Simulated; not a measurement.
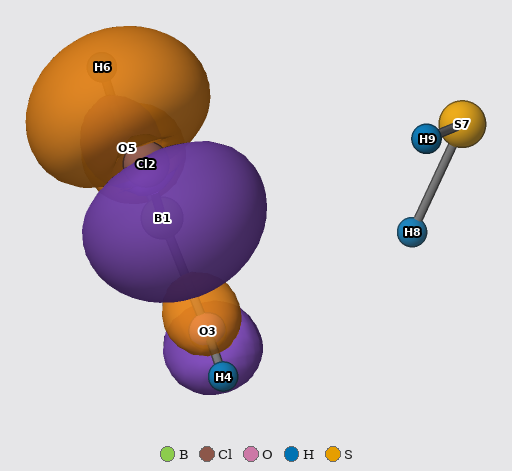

*BClH$_{2}$O$_{2}$···H$_{2}$S. The HOMO−1 at ±0.15 Å⁻³ᐟ² (orange and purple are the two phases), seen at a tilt.*

The calculation used RKS r2SCAN-D4/def2-SVP.

```csv
atom,x (Å),y (Å),z (Å)
B,-0.0587,-0.4489,-0.0733
Cl,-0.2919,-1.2791,1.5100
O,1.1912,-0.1211,-0.4825
H,1.8765,-0.4284,0.1220
O,-1.1050,-0.1721,-0.8726
H,-1.9571,-0.3805,-0.4727
S,-0.0745,2.6613,1.4041
H,0.7844,2.1440,0.4983
H,0.2351,1.7030,2.3035
```

What is the character of this orbital?

By Hirshfeld shares it lies mainly on Cl2 (about 75 %), O5 (about 10 %) and O3 (about 10 %); largely a lone pair of Cl2. Its energy is −8.03 eV.

Timing: the r2SCAN-D4/def2-SVP relaxation behind this (9 atoms in its input) took 25 s (wall time) on 4 threads of Arm Neoverse V2, with a peak memory of 0.17 GiB. The host was shared, and the program was a development build.
